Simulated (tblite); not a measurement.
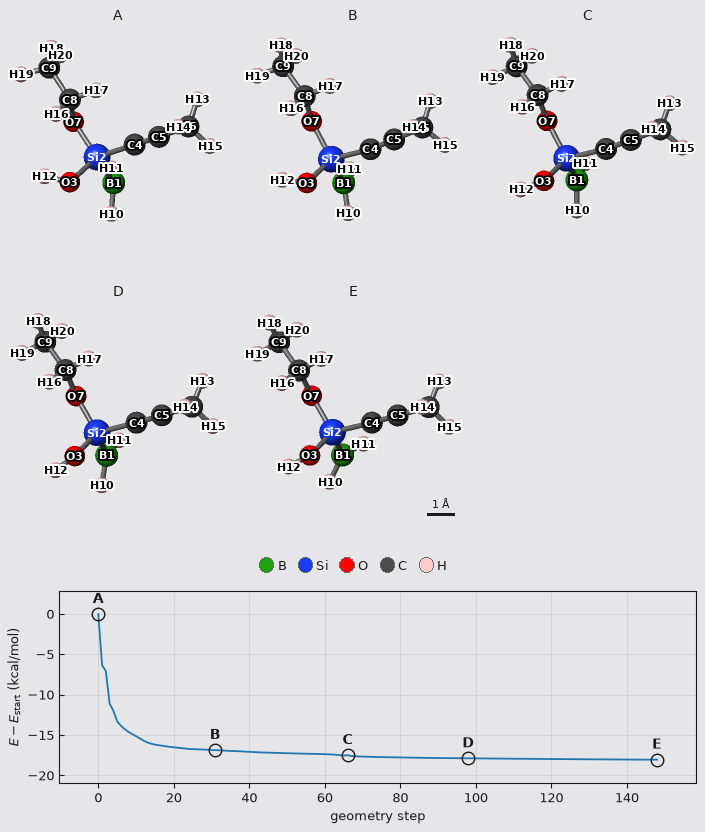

Frames of a relaxation of C5H11BO2Si, marked on the history of the run. Style: ball-and-stick. Shown at a tilt.

Method: GFN2-xTB geometry optimisation, gas phase in tblite. 

> Describe the path.

Over 148 geometry steps the energy falls by 18.0 kcal/mol. H10 moves most after the best rigid fit: 0.76 Å. Largest moves by element: H 0.76 Å, O 0.34 Å, C 0.31 Å, B 0.28 Å, Si 0.14 Å. Near-neighbour distances that change, for instance: Si2–O3 1.727 → 1.653 Å, Si2–O7 1.701 → 1.643 Å, O3–H12 1.001 → 0.953 Å, Si2–C4 1.830 → 1.864 Å. Bond angles that change, for instance: Si2–O7–C8 106.0° → 127.4°, O3–Si2–C4 106.7° → 98.7°, Si2–O3–H12 113.0° → 121.0°. Among other motions, groups turn about Si2–O3 by about 50°. From step 0 to 31: O and H atoms move most (0.27 Å), energy −16.8 kcal/mol. From step 31 to 66: H12 moves most (0.39 Å), energy −0.64 kcal/mol. From step 66 to 98: H12 moves most (0.26 Å), energy −0.40 kcal/mol. From step 98 to 148: H11 moves most (0.43 Å), energy −0.16 kcal/mol.

```
step  E − E(0), kcal/mol
   0                0.00
   1               -6.33
   2               -7.07
   3              -11.09
   4              -11.99
   5              -13.30
   6              -13.84
   7              -14.26
   8              -14.60
   9              -14.88
  10              -15.13
  17              -16.33
  25              -16.73
  32              -16.88
  39              -17.05
  46              -17.18
  54              -17.29
  61              -17.37
  68              -17.61
  75              -17.72
  83              -17.80
  90              -17.84
  97              -17.87
 104              -17.91
 112              -17.93
 119              -17.95
 126              -17.98
 133              -18.01
 141              -18.04
 148              -18.04
```

Run time: the GFN2-xTB geometry optimisation behind this (20 atoms in its input) took 1.3 s (wall time) on one thread of Arm Neoverse V1, with a peak memory of 0.18 GiB. The host was shared, so the time is rough.
